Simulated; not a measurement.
# Where Ca sits on Pt(111)

Ca atoms on one face of a Pt(111) slab of four planes, one for every four atoms of the outermost plane. The atoms were relaxed with PBE. Deeper planes are drawn paler.

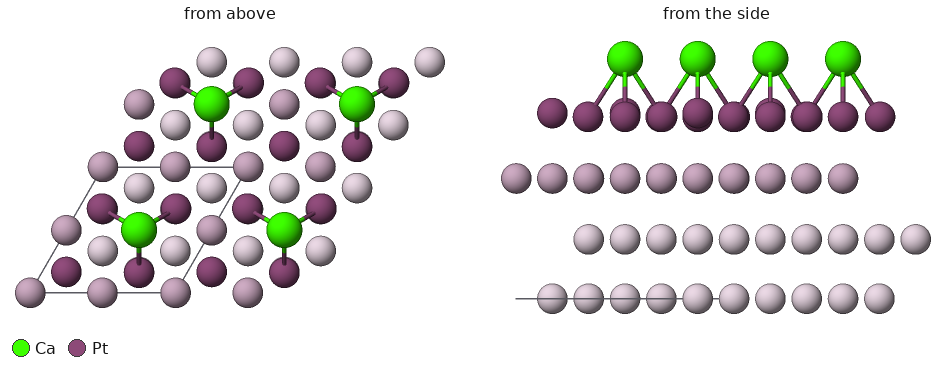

Each Ca sits in a hollow between three atoms, 2.17 Å above the outermost plane of Pt, with Ca–Pt distances of 2.74 Å. An atom of the second plane lies straight below, which makes it the hcp hollow. Whether another site would be lower in energy isn't told by this run.

Run time: 7.1 min on 4 threads of Arm Neoverse N1, shared host (relaxation of atoms and DOS, PBE, CaPt16, 17 atoms, k-mesh 6×6×1, cutoff 420 eV).
